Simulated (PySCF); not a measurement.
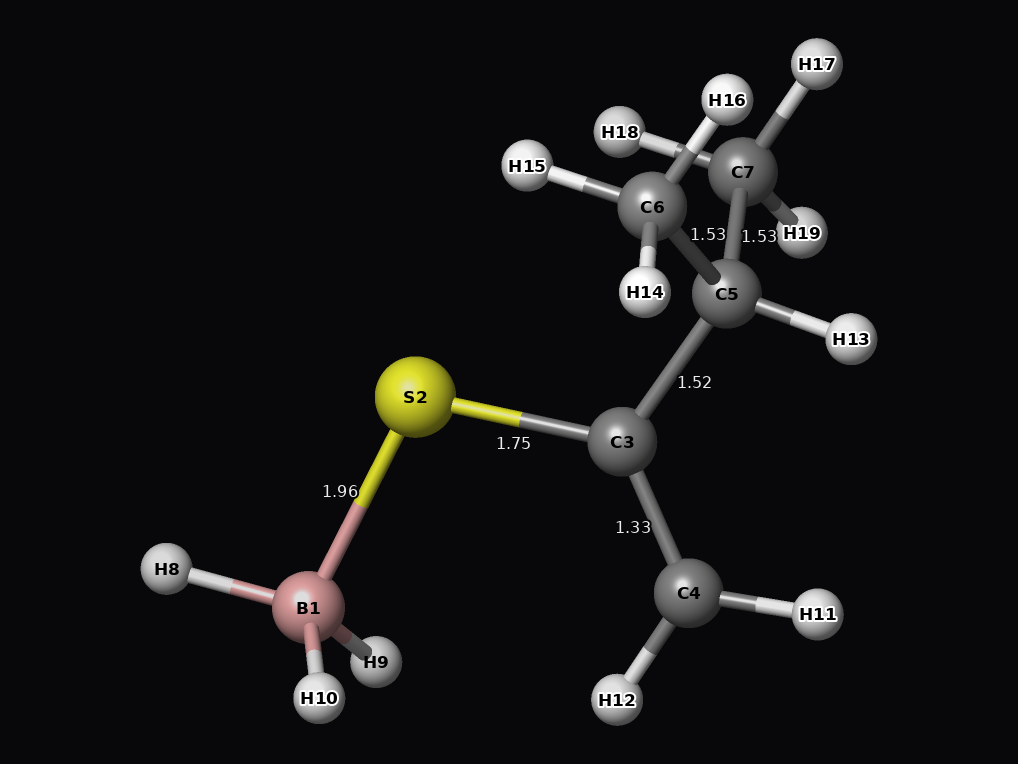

The numbers beside the sticks are distances in Å. Sticks don't show bond order. The species has charge −1 and is a spin singlet. The computed structure is the end point of a GFN2-xTB optimisation. No frequency run is at hand to confirm it as a minimum.

Question: Which of the marked bonds are single, double, triple or aromatic?

Answer: B1–S2 single; S2–C3 single; C3–C4 double; C3–C5 single; C5–C6 single; C5–C7 single. This is one Lewis structure.

Question: Give the structure as SMILES.

Answer: [BH3-]SC(=C)C(C)C

The TDDFT CAM-B3LYP/def2-SVPD run behind this (19 atoms in its input) needed 98 s (wall time) on one thread of Intel Xeon at 2.7 GHz, with a peak memory of 1.2 GiB. The host was shared with other jobs, which can slow a run.
